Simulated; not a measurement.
# NdV3, from a guessed structure to a relaxed one

This structure for NdV3 is made up. Its elements were placed in a known structure type with a cell scaled to their sizes. What cell does the guess relax to, and how far off was it?

Main program and level: unnamed code; DFT, PBEsol, plane-wave PAW, default files, scalar-relativistic, ferromagnetic start, cell and ions relaxed at zero pressure, in the first sound run; inputs show where later runs differ.

In doubt: a part-filled 4f shell, where there is one, can sit in one of many states, so energies may not be the lowest and differences between runs may mislead; derivatives with an open 4f shell can jump between states, which bears on forces and vibrations.

### Step 1. Starting point

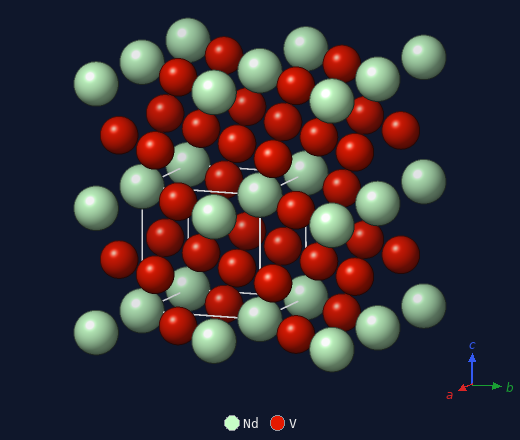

The starting structure, seen slightly off an axis (neodymium light green, vanadium red). 2×2×2 cells are drawn. Some periodic images of atoms are drawn too.

### Step 2. Relaxation of the guess

The guess takes its coordinates from another compound and its volume from a rule, so the cell and any free coordinates are relaxed together.

input.yaml

```yaml
crystal:
  lattice:
    - [4.131, 0.0, 0.0]
    - [0.0, 4.131, 0.0]
    - [0.0, 0.0, 4.131]
  atoms:
    - { symbol: Nd, position: [0.0, 0.0, 0.0], spin: 3.0 }
    - { symbol: V, position: [0.5, 0.5, 0.0], spin: 2.0 }
    - { symbol: V, position: [0.0, 0.5, 0.5], spin: 2.0 }
    - { symbol: V, position: [0.5, 0.0, 0.5], spin: 2.0 }
magnetization:
  spin_polarized: true
kpoints:
  mp_grid: { grid: [7, 7, 7] }
scf:
  occupations: { method: fermi_dirac, width: 0.05 }
hamiltonian:
  xc: pbesol
  pseudopotentials: { kind: paw }
relax:
  f_tol: 0.015
  max_steps: 70
  cell: {}
output:
  forces: true
  stress: true
```

The run is started by

```console
> dft run input.yaml --threads 4 --pin off --max-ram 10240MiB --backend cpu --events-out ev --progress --plain --runs-dir out
```

Numbers of over 12 decimals in the logs are rounded to 6 here.

The program printed:

```text
Warning: where an SCF of this run starts from atoms to list the orders of its open shells, Nd (site 0, from 0) starts with 3.13 μB on its 4f shell, in the place of the 3.00 μB that the deck gives it: an open f shell starts with all that it can hold by Hund's first rule. To start from spheres of the given moment, type scf.initial_density.shell_occupations: []
Engine: dft, x86_64-unknown-linux-gnu
Pseudopotentials: kind: paw
Pseudopotential: Nd, paw, valence charge 14, recommended cutoff 420 eV (normal), Nd.paw
Pseudopotential: V, paw, valence charge 13, recommended cutoff 420 eV (normal), V.paw
Functional definition: PBEsol
  exchange = pbesol_x
  correlation = pbesol_c
Crystal: 4 atoms, lattice volume = 70.496 Å³
Basis set: ecut = 420 eV, 1357 PW (Γ), exchange–correlation on 60×60×60 points (8 copies of the dense FFT grid, shifted against one another)
Bands: 38, of which v1, the nominal top of the filled ones, is band 27 counted from 1 (26 counted from 0)
Symmetry: 48 space group operations
Space group: Pm-3m (ITA 221), of the structure as read, at distance tolerance 4.1e-5 Å
Magnetic group: BNS 221.92 (UNI 1594), of the structure as read, at distance tolerance 4.1e-5 Å
k-points: 20 of 343
Non-local potential: Nd, projectors of the file, l = 0: 3, l = 1: 2, l = 2: 2, l = 3: 3
Non-local potential: V, projectors of the file, l = 0: 3, l = 1: 2, l = 2: 3, l = 3: 1
PAW form: soft (Blöchl's): semilocal exchange-correlation on the pseudo side does not see the compensation charge
PAW frozen core: Nd, regenerated for the run's functional, and the local potential with it (the file was generated under x = pbe(κ = 0.804, μ = 0.219515), c = pbe(β = 0.066725))
PAW frozen core: V, regenerated for the run's functional, and the local potential with it (the file was generated under x = pbe(κ = 0.804, μ = 0.219515), c = pbe(β = 0.066725))
PAW one-centre angular grid: Nd, 590 points (default); XC on 64 Gauss nodes
PAW one-centre angular grid: V, 590 points (default); XC on 64 Gauss nodes
Initial density: superposition of atomic densities (chi_scale 0.1, normalization cell)
Starting moments: Σ|m| = 9 μB on 4 of 4 sites
Initial wavefunctions: pseudopotential atomic-orbital guess
Functional: x = pbesol(κ = 0.804, μ = 0.123457), c = pbesol(β = 0.046)
SCF iter   1: F=—  HF=-15889.612170 eV  |F-HF|=—  |Δ(HF+E_count)|=         —  Δρ=8.26e-2 (↑8.26e-2 ↓3.15e-2)  dr2=4.97e0  dr2_m=1.48e0  M=7.453 μB ∫|m|=7.453 μB  β_m=0.30  ethr=3.10e-3  ⟨swp⟩=4.9  Hψ=5058  notcnv=0
Mixer restart at iter 1: flushing history
preconditioner: auto → Kerker (q_TF=auto, 2.602 Å⁻¹)  [metal: Δε(μ)=0.027 eV  Ē_g=6.679 eV  σ=0.050 eV  W_gap=0.13  n_scr=18 (ndim 8)  ℏωp=23.0 eV  f_vac=0.000  D(μ)=5.36/eV (n_scr^D=56)]
spin=Collinear: Kerker preconditioning applied to the charge; magnetization (m = ρ↑ − ρ↓) channel mixes plain (no charge-response kernel on spin).
SCF iter   2: F=—  HF=-15888.100074 eV  |F-HF|=—  |Δ(HF+E_count)|=    1.51e0  Δρ=4.56e-2 (↑4.56e-2 ↓2.63e-2)  dr2=1.02e0  dr2_m=6.87e-1  M=7.422 μB ∫|m|=7.422 μB  β_m=0.46  ethr=3.10e-3  ⟨swp⟩=3.1  Hψ=2923  notcnv=0  defer=102
SCF iter   3: F=—  HF=-15888.414321 eV  |F-HF|=—  |Δ(HF+E_count)|=   3.14e-1  Δρ=1.84e-2 (↑1.46e-2 ↓1.84e-2)  dr2=4.72e-2  dr2_m=1.59e-1  M=7.186 μB ∫|m|=7.186 μB  β_m=0.73  ethr=1.93e-3  ⟨swp⟩=2.7  Hψ=2363  notcnv=0  defer=102
SCF iter   4: F=—  HF=-15889.027453 eV  |F-HF|=—  |Δ(HF+E_count)|=         —  Δρ=1.43e-2 (↑1.43e-2 ↓1.31e-2)  dr2=4.29e-3  dr2_m=1.19e-1  M=6.340 μB ∫|m|=6.341 μB  β_m=0.73  ethr=8.90e-5  ⟨swp⟩=2.9  Hψ=3240  notcnv=0  defer=82
Mixer restart at iter 4: flushing history
SCF iter   5: F=—  HF=-15889.022089 eV  |F-HF|=—  |Δ(HF+E_count)|=   5.36e-3  Δρ=7.72e-3 (↑7.72e-3 ↓6.32e-3)  dr2=5.81e-3  dr2_m=3.04e-2  M=6.238 μB ∫|m|=6.240 μB  β_m=0.87  ethr=8.09e-6  ⟨swp⟩=2.2  Hψ=2895  notcnv=0  defer=77
SCF iter   6: F=—  HF=-15889.035451 eV  |F-HF|=—  |Δ(HF+E_count)|=   1.34e-2  Δρ=1.23e-3 (↑1.23e-3 ↓6.84e-4)  dr2=3.71e-4  dr2_m=4.76e-4  M=6.149 μB ∫|m|=6.149 μB  β_m=0.75  ethr=8.09e-6  ⟨swp⟩=3.7  Hψ=3204  notcnv=0  defer=70
SCF iter   7: F=—  HF=-15889.033369 eV  |F-HF|=—  |Δ(HF+E_count)|=   2.08e-3  Δρ=9.36e-4 (↑9.36e-4 ↓3.63e-4)  dr2=1.02e-3  dr2_m=1.46e-4  M=6.152 μB ∫|m|=6.153 μB  β_m=0.82  ethr=7.00e-7  ⟨swp⟩=2.2  Hψ=2737  notcnv=0  defer=69
SCF iter   8: F=—  HF=-15889.034670 eV  |F-HF|=—  |Δ(HF+E_count)|=   1.30e-3  Δρ=4.18e-4 (↑4.18e-4 ↓1.82e-4)  dr2=1.86e-4  dr2_m=2.32e-5  M=6.161 μB ∫|m|=6.162 μB  β_m=0.91  ethr=7.00e-7  ⟨swp⟩=2.1  Hψ=2461  notcnv=0  defer=69
SCF iter   9: F=—  HF=-15889.034840 eV  |F-HF|=—  |Δ(HF+E_count)|=   1.69e-4  Δρ=3.67e-4 (↑3.67e-4 ↓1.39e-4)  dr2=1.91e-4  dr2_m=1.03e-5  M=6.164 μB ∫|m|=6.165 μB  β_m=0.70  ethr=3.52e-7  ⟨swp⟩=2.0  Hψ=2574  notcnv=0  defer=69
SCF iter  10: F=—  HF=-15889.034885 eV  |F-HF|=—  |Δ(HF+E_count)|=   4.52e-5  Δρ=8.04e-5 (↑8.04e-5 ↓3.54e-5)  dr2=8.02e-6  dr2_m=5.31e-7  M=6.167 μB ∫|m|=6.168 μB  β_m=0.85  ethr=3.52e-7  ⟨swp⟩=2.4  Hψ=2217  notcnv=0  defer=69
SCF iter  11: F=—  HF=-15891.087011 eV  |F-HF|=—  |Δ(HF+E_count)|=         —  Δρ=8.96e-2 (↑8.94e-2 ↓8.96e-2)  dr2=9.54e-3  dr2_m=5.17e0  M=0.503 μB ∫|m|=5.201 μB  β_m=1.00  ethr=1.51e-8  ⟨swp⟩=2.8  Hψ=2603  notcnv=0  defer=67
Mixer restart at iter 11: flushing history
SCF iter  12: F=—  HF=-15888.910626 eV  |F-HF|=—  |Δ(HF+E_count)|=    2.18e0  Δρ=3.72e-2 (↑3.41e-2 ↓3.72e-2)  dr2=1.32e-2  dr2_m=8.20e-1  M=2.926 μB ∫|m|=3.639 μB  β_m=0.85  ethr=9.43e-5  ⟨swp⟩=4.2  Hψ=3983  notcnv=0  defer=57
SCF iter  13: F=—  HF=-15888.983480 eV  |F-HF|=—  |Δ(HF+E_count)|=   7.29e-2  Δρ=3.06e-2 (↑3.06e-2 ↓2.86e-2)  dr2=5.00e-3  dr2_m=5.65e-1  M=4.470 μB ∫|m|=4.472 μB  β_m=0.33  ethr=2.49e-5  ⟨swp⟩=3.2  Hψ=3402  notcnv=0  defer=41
SCF iter  14: F=—  HF=-15889.004650 eV  |F-HF|=—  |Δ(HF+E_count)|=   2.12e-2  Δρ=1.56e-2 (↑1.27e-2 ↓1.56e-2)  dr2=1.07e-2  dr2_m=1.27e-1  M=5.663 μB ∫|m|=5.663 μB  β_m=0.68  ethr=9.43e-6  ⟨swp⟩=3.2  Hψ=3571  notcnv=0  defer=41
SCF iter  15: F=—  HF=-15889.008906 eV  |F-HF|=—  |Δ(HF+E_count)|=   4.26e-3  Δρ=1.69e-2 (↑1.36e-2 ↓1.69e-2)  dr2=1.15e-2  dr2_m=1.48e-1  M=6.455 μB ∫|m|=6.455 μB  β_m=0.69  ethr=9.43e-6  ⟨swp⟩=3.7  Hψ=3788  notcnv=0  defer=44
SCF iter  16: F=—  HF=-15889.001734 eV  |F-HF|=—  |Δ(HF+E_count)|=   7.17e-3  Δρ=1.88e-3 (↑1.76e-3 ↓1.88e-3)  dr2=8.53e-4  dr2_m=1.77e-3  M=6.191 μB ∫|m|=6.191 μB  β_m=0.73  ethr=9.43e-6  ⟨swp⟩=2.7  Hψ=3228  notcnv=0  defer=41
[...]
SCF iter   3: F=—  HF=-15890.742779 eV  |F-HF|=—  |Δ(HF+E_count)|=         —  Δρ=7.47e-2 (↑7.47e-2 ↓7.44e-2)  dr2=7.69e-3  dr2_m=3.20e0  M=1.300 μB ∫|m|=4.447 μB  β_m=1.00  ethr=2.86e-9  ⟨swp⟩=2.0  Hψ=2118  notcnv=0
Mixer restart at iter 3: flushing history
SCF iter   4: F=—  HF=-15889.296853 eV  |F-HF|=—  |Δ(HF+E_count)|=    1.45e0  Δρ=3.93e-2 (↑3.77e-2 ↓3.93e-2)  dr2=6.58e-3  dr2_m=8.53e-1  M=3.661 μB ∫|m|=3.716 μB  β_m=0.65  ethr=9.43e-5  ⟨swp⟩=3.4  Hψ=3810  notcnv=0  defer=20
SCF iter   5: F=—  HF=-15889.277104 eV  |F-HF|=—  |Δ(HF+E_count)|=   1.97e-2  Δρ=2.72e-2 (↑2.72e-2 ↓2.70e-2)  dr2=7.14e-4  dr2_m=4.23e-1  M=4.478 μB ∫|m|=4.478 μB  β_m=0.56  ethr=1.24e-5  ⟨swp⟩=2.8  Hψ=3097  notcnv=0  defer=31
SCF iter   6: F=—  HF=-15889.270136 eV  |F-HF|=—  |Δ(HF+E_count)|=   6.97e-3  Δρ=7.40e-3 (↑7.40e-3 ↓6.83e-3)  dr2=4.25e-3  dr2_m=2.79e-2  M=5.497 μB ∫|m|=5.498 μB  β_m=0.69  ethr=1.35e-6  ⟨swp⟩=3.5  Hψ=3829  notcnv=1  defer=33
SCF iter   7: F=—  HF=-15889.268000 eV  |F-HF|=—  |Δ(HF+E_count)|=   2.14e-3  Δρ=2.84e-3 (↑2.33e-3 ↓2.84e-3)  dr2=9.21e-4  dr2_m=3.46e-3  M=5.795 μB ∫|m|=5.795 μB  β_m=0.81  ethr=1.35e-6  ⟨swp⟩=3.0  Hψ=3517  notcnv=0  defer=41
SCF iter   8: F=—  HF=-15889.268540 eV  |F-HF|=—  |Δ(HF+E_count)|=   5.40e-4  Δρ=1.15e-3 (↑1.10e-3 ↓1.15e-3)  dr2=6.09e-5  dr2_m=7.02e-4  M=5.693 μB ∫|m|=5.693 μB  β_m=0.87  ethr=1.35e-6  ⟨swp⟩=2.1  Hψ=2853  notcnv=0  defer=45
SCF iter   9: F=—  HF=-15889.268590 eV  |F-HF|=—  |Δ(HF+E_count)|=   5.02e-5  Δρ=4.25e-4 (↑4.25e-4 ↓3.92e-4)  dr2=3.79e-5  dr2_m=8.89e-5  M=5.717 μB ∫|m|=5.717 μB  β_m=0.93  ethr=1.15e-7  ⟨swp⟩=2.0  Hψ=2173  notcnv=0  defer=45
SCF iter  10: F=—  HF=-15889.268648 eV  |F-HF|=—  |Δ(HF+E_count)|=   5.73e-5  Δρ=1.01e-4 (↑1.01e-4 ↓5.46e-5)  dr2=1.04e-5  dr2_m=1.32e-6  M=5.732 μB ∫|m|=5.733 μB  β_m=0.97  ethr=7.15e-8  ⟨swp⟩=2.0  Hψ=2144  notcnv=0  defer=45
SCF iter  11: F=—  HF=-15889.268658 eV  |F-HF|=—  |Δ(HF+E_count)|=   9.91e-6  Δρ=4.34e-5 (↑4.34e-5 ↓1.11e-5)  dr2=1.40e-6  dr2_m=2.77e-7  M=5.733 μB ∫|m|=5.734 μB  β_m=0.90  ethr=1.97e-8  ⟨swp⟩=2.2  Hψ=2403  notcnv=0  defer=45
SCF iter  12: F=—  HF=-15889.268658 eV  |F-HF|=—  |Δ(HF+E_count)|=         —  Δρ=1.09e-5 (↑1.09e-5 ↓9.55e-6)  dr2=2.23e-7  dr2_m=1.29e-8  M=5.734 μB ∫|m|=5.734 μB  ethr=2.64e-9  ⟨swp⟩=2.8  Hψ=2832  notcnv=0  defer=45
Mixer restart at iter 12: flushing history
SCF iter  13: F=—  HF=-15889.268657 eV  |F-HF|=—  |Δ(HF+E_count)|=         —  Δρ=1.20e-5 (↑1.20e-5 ↓8.32e-6)  dr2=1.12e-7  dr2_m=2.94e-8  M=5.733 μB ∫|m|=5.734 μB  β_m=0.90  ethr=2.86e-9  ⟨swp⟩=7.0  Hψ=5288  notcnv=0
SCF iter  14: F=—  HF=-15889.268658 eV  |F-HF|=—  |Δ(HF+E_count)|=   1.18e-6  Δρ=9.62e-6 (↑9.62e-6 ↓4.23e-6)  dr2=1.59e-7  dr2_m=1.21e-8  M=5.733 μB ∫|m|=5.734 μB  β_m=0.83  ethr=2.11e-10  ⟨swp⟩=2.0  Hψ=2840  notcnv=0
SCF iter  15: F=—  HF=-15889.268658 eV  |F-HF|=—  |Δ(HF+E_count)|=   1.73e-7  Δρ=3.86e-6 (↑3.86e-6 ↓3.42e-6)  dr2=4.35e-8  dr2_m=2.45e-9  M=5.733 μB ∫|m|=5.734 μB  β_m=0.92  ethr=2.11e-10  ⟨swp⟩=2.0  Hψ=2139  notcnv=0
SCF iter  16: F=—  HF=-15889.268658 eV  |F-HF|=—  |Δ(HF+E_count)|=   5.30e-8  Δρ=1.31e-6 (↑1.31e-6 ↓7.57e-7)  dr2=3.09e-9  dr2_m=2.12e-10  M=5.734 μB ∫|m|=5.734 μB  β_m=0.90  ethr=8.20e-11  ⟨swp⟩=2.1  Hψ=1990  notcnv=0
SCF iter  17: F=—  HF=-15889.268658 eV  |F-HF|=—  |Δ(HF+E_count)|=   1.92e-9  Δρ=1.22e-6 (↑1.22e-6 ↓6.38e-7)  dr2=1.87e-9  dr2_m=6.74e-11  M=5.734 μB ∫|m|=5.734 μB  β_m=0.95  ethr=5.83e-12  ⟨swp⟩=2.9  Hψ=2863  notcnv=0
SCF iter  18: F=—  HF=-15889.268658 eV  |F-HF|=—  |Δ(HF+E_count)|=   3.02e-9  Δρ=5.87e-7 (↑5.87e-7 ↓3.32e-7)  dr2=4.62e-10  dr2_m=2.00e-11  M=5.734 μB ∫|m|=5.734 μB  β_m=0.81  ethr=3.53e-12  ⟨swp⟩=2.3  Hψ=2626  notcnv=0
SCF iter  19: F=—  HF=-15889.268658 eV  |F-HF|=—  |Δ(HF+E_count)|=  1.09e-11  Δρ=4.70e-7 (↑4.70e-7 ↓2.03e-7)  dr2=2.00e-10  dr2_m=2.09e-11  M=5.734 μB ∫|m|=5.734 μB  β_m=0.90  ethr=1.00e-12  ⟨swp⟩=1.2  Hψ=1533  notcnv=0
SCF iter  20: F=—  HF=-15889.268658 eV  |F-HF|=—  |Δ(HF+E_count)|=  5.46e-11  Δρ=1.68e-7 (↑1.68e-7 ↓6.61e-8)  dr2=2.32e-11  dr2_m=3.30e-12  M=5.734 μB ∫|m|=5.734 μB  β_m=0.95  ethr=1.00e-12  ⟨swp⟩=1.6  Hψ=1700  notcnv=0
SCF iter  21: F=—  HF=-15889.268658 eV  |F-HF|=—  |Δ(HF+E_count)|=  1.09e-11  Δρ=3.26e-8 (↑3.26e-8 ↓1.24e-8)  dr2=7.53e-13  dr2_m=1.55e-13  M=5.734 μB ∫|m|=5.734 μB  β_m=0.98  ethr=1.00e-12  ⟨swp⟩=1.4  Hψ=1556  notcnv=0
SCF iter  22: F=-15889.268658 eV  HF=-15889.268658 eV  |F-HF|=0.00e0  |Δ(HF+E_count)|=  3.64e-12  Δρ=5.44e-8 (↑5.44e-8 ↓1.01e-8)  dr2=3.13e-12  dr2_m=3.56e-13  M=5.734 μB ∫|m|=5.734 μB  ethr=1.00e-12  ⟨swp⟩=2.5  Hψ=4263  notcnv=0
SCF 5 converged in 22 iterations: F = -15889.268658 eV  dr2 = 3.13e-12
relax step   5: F+E_penalty+E_count = -15889.26865794 eV  Δ(F+E_penalty+E_count) = +2.033e-3 eV  max|allowed force component| = 1.212e-29 eV/Å  Δτ_max = 0.0000 Å  P = -0.044 GPa  Ω = 62.890 Å³  stress off target by 4.40e-2 GPa  SCF on the basis re-selected at this cell (its energy is not comparable with the rows above)  (22 SCF iters)
basis re-selected at this cell: Δ(F+E_penalty+E_count) = +2.033e-3 eV, ΔP = -0.008 GPa vs the last step (what re-selecting the basis moved, of the pressure what is left beyond the Pulay correction that the steps carried, after the strain that the cell walked since its last selection, with what the two solves' SCF thresholds leave and, on support functions, any second-order correction that the steps lacked; it is no measure of the basis error at this ecutwfc). The dense FFT grid was sized anew with the basis: this SCF ran on 27×27×27 points, the steps before it on 30×30×30, so part of this shift can come from that change (see relax.cell in the input reference). [rest of the remark cut]
SCF converged after 22 iterations
Magnetization: 5.7336 μB (29.3668 up, 23.6332 down)
Absolute magnetization: 5.7343 μB (∫|ρ↑−ρ↓|, with the PAW one-centre terms)
Spin contamination: 0.0491 ħ² per cell (⟨S²⟩ above its minimum at these occupations)
Per-site moments (μB) at R_I (Å): [(3.039020, 1.159943), (0.703339, 1.159943), (0.703339, 1.159943), (0.703339, 1.159943)]
Free energy (F): -15889.268658 eV
Harris-Foulkes:  -15889.268658 eV  (|F-HF|=0.00e0)
Internal energy: -15889.209673 eV  (E = F + TS)
E sigma→0 (E₀):  -15889.239166 eV
Entropy (-TS):   -0.058984 eV (-14.746 meV/atom)
Fermi energy:    17.409078 eV
--- Per-component energies (eV) ---
  E_band       = -346.889335
  E_kinetic    = 1384.462778
  E_local      = -3262.462046  (includes V_loc(G=0)·N_el)
  E_nonlocal   = -86.817425
  E_hartree    = 1490.086601
  E_xc         = -616.711277
  E_vxc        = -743.578813  (∫ρ·V_xc dr)
  E_paw        = -8966.283241  (= ΣΔE_a)
  E_vpaw       = -618.667885  (= ΣTr[D̂ρ^β])
  E_aug_tail   = 0.000824  (compensation charges beyond the density's cutoff)
  E_ewald      = -5832.303107
  E_core_change = 0.817219  (= ΣΔE_core)
  E_smearing   = -0.058984  (= −TS)
  E_closure    = 0.000000  (closes the sum)
  Σ components = -15889.268658   (vs F -15889.268658, Δ=0.00e0)
--- Forces (eV/Å), atoms counted from 1 ---
  atom   1  Nd    -0.00000000     0.00000000    -0.00000000
  atom   2  V     -0.00000000    -0.00000000     0.00000000
  atom   3  V      0.00000000    -0.00000000    -0.00000000
  atom   4  V      0.00000000    -0.00000000     0.00000000
  max |Σ_I F_I| component: 9.53e-30 eV/Å
--- Stress (GPa, compression-positive) ---
       -0.044021       0.000000      -0.000000
       -0.000000      -0.044021      -0.000000
       -0.000000       0.000000      -0.044021
  P = ⅓ Tr σ = -0.0440 GPa (-0.440 kbar)
--- Relaxed structure (4 steps of the walk, 4 accepted, 1 SCFs on fresh bases) ---
  F+E_penalty+E_count = -15889.26865794 eV   max|allowed force component| = 1.212e-29 eV/Å   (the final SCF, on the basis selected at the relaxed cell)
  cell:  # Å, volume = 62.8903 Å³
    - [3.976745, 0, 0]
    - [0, 3.976745, 0.0]
    - [0, 0.0, 3.976745]
  atoms:
    - { symbol: Nd, position: [0, 0, 0] }
    - { symbol: V, position: [0.5, 0.5, 0] }
    - { symbol: V, position: [0, 0.5, 0.5] }
    - { symbol: V, position: [0.5, 0, 0.5] }
```

The job ended after 21 s (4 threads of Intel Xeon Platinum 8488C (Sapphire Rapids), shared host; peak memory 0.56 GiB).

Step by step:

| step | energy less that of the first step (eV) | largest force component (eV/Å) | pressure (GPa) | volume (Å³) |
| --- | --- | --- | --- | --- |
| 1 | 0.0000 | 0.0000 | -10.23 | 70.50 |
| 2 | -0.2409 | 0.0000 | 4.21 | 60.68 |
| 3 | -0.2671 | 0.0000 | -0.65 | 63.25 |
| 4 | -0.2680 | 0.0000 | -0.04 | 62.89 |
| 5* | -0.2660 | 0.0000 | -0.04 | 62.89 |

Relaxation steps marked * repeat the geometry before them on a plane-wave basis chosen anew for their cell, so energy and pressure can jump there.

The run keeps the 48 symmetry operations that it works with, so distortions that break them were not tested.

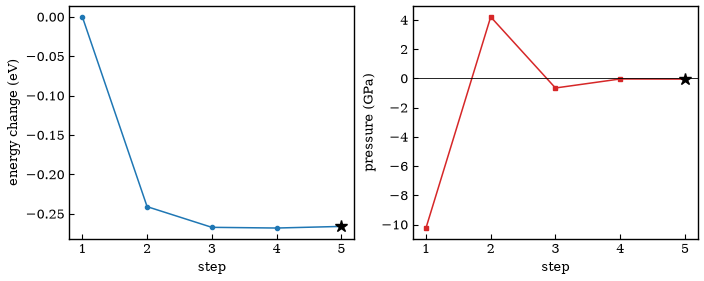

Energy and pressure along the relaxation. Stars mark steps on a basis chosen anew.

| conventional cell, symmetrised | before | after | change |
| --- | --- | --- | --- |
| a (Å) | 4.131 | 3.977 | -3.7 % |
| b (Å) | 4.131 | 3.977 | -3.7 % |
| c (Å) | 4.131 | 3.977 | -3.7 % |
| volume (Å³/atom) | 17.62 | 15.72 | -10.8 % |

Final coordinates:

```cif
data_structure
_symmetry_space_group_name_H-M 'P 1'
_symmetry_Int_Tables_number 1
_cell_length_a 3.9767
_cell_length_b 3.9767
_cell_length_c 3.9767
_cell_angle_alpha 90.000
_cell_angle_beta 90.000
_cell_angle_gamma 90.000
_cell_volume 62.89
loop_
_atom_site_label
_atom_site_type_symbol
_atom_site_fract_x
_atom_site_fract_y
_atom_site_fract_z
_atom_site_occupancy
Nd1 Nd 0.00000 0.00000 0.00000 1
V2 V 0.50000 0.50000 0.00000 1
V3 V 0.00000 0.50000 0.50000 1
V4 V 0.50000 0.00000 0.50000 1
```

Numbers from this step:

```yaml
free_energy: -15889.2687 eV
energy_at_zero_smearing: -15889.2392 eV
smearing_term_ts: 0.05898 eV
fermi_energy: 17.41 eV
magnetization: 5.734 μB
absolute_magnetization: 5.734 μB
site_moments: 3.039, 0.7033, 0.7033, 0.7033 μB
electrons: 53
symmetry_operations: 48
pressure: -0.04402 GPa
```

Site moment by atom:

| atom | site moment (μB) |
| --- | --- |
| Nd1 | 3.04 |
| V2 | 0.70 |
| V3 | 0.70 |
| V4 | 0.70 |

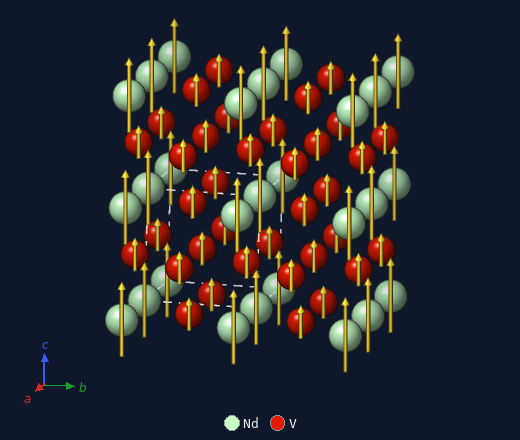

Site moment as arrows, the longest 3.04 μB. Up and down stand for the sign. Arrows give size and sign along the axis of quantisation, drawn up and down the page. Each arrow also spans its atom, so small moments look longer than they are. 2×2×2 cells are drawn. Some periodic images of atoms are drawn too.

The shortest distance of each pair, which need not be the same contact before and after:

| pair | guess (Å) | relaxed (Å) |
| --- | --- | --- |
| Nd–V | 2.921 | 2.812 |
| V–V | 2.921 | 2.812 |
| Nd–Nd | 4.131 | 3.977 |

The relaxation ends with a pressure of -0.04 GPa.

[end of part 1 of 2]

[Logs are printed without paths, hosts, clocks, repeated set-up lines and the standing remarks that a program may print on its own settings, such as how far it seeks lower states.]

[Hosts, paths, dates, database ids (printed as entryN), source tags and the programs' standing remarks are cut or masked in the printed files.]
